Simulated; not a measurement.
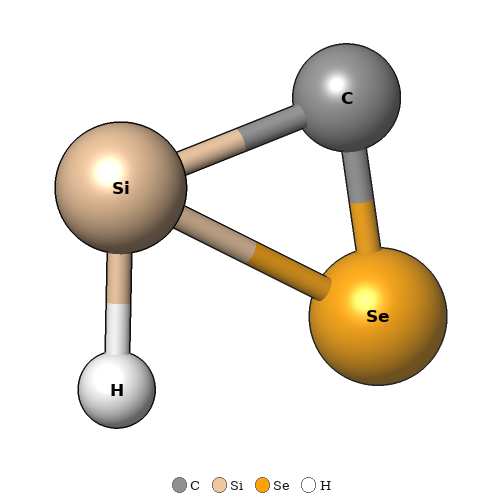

Charge +1, singlet. The computed structure is the end point of a PBE0-D4/def2-TZVP optimisation. No frequency run is at hand to confirm it as a minimum. Level of theory: RKS PBE0-D4/def2-TZVPP.

Question: Estimate the LUMO energy (Kohn–Sham orbital).

Answer: −9.60 eV.

Question: Give the HOMO energy (Kohn–Sham orbital) at this level.

Answer: −13.59 eV.

The PBE0-D4/def2-TZVPP run behind this (4 atoms in its input) took 2.5 s (wall time) on 2 threads of Arm Neoverse V1. The host was shared, so the time is rough. The program was a development build.
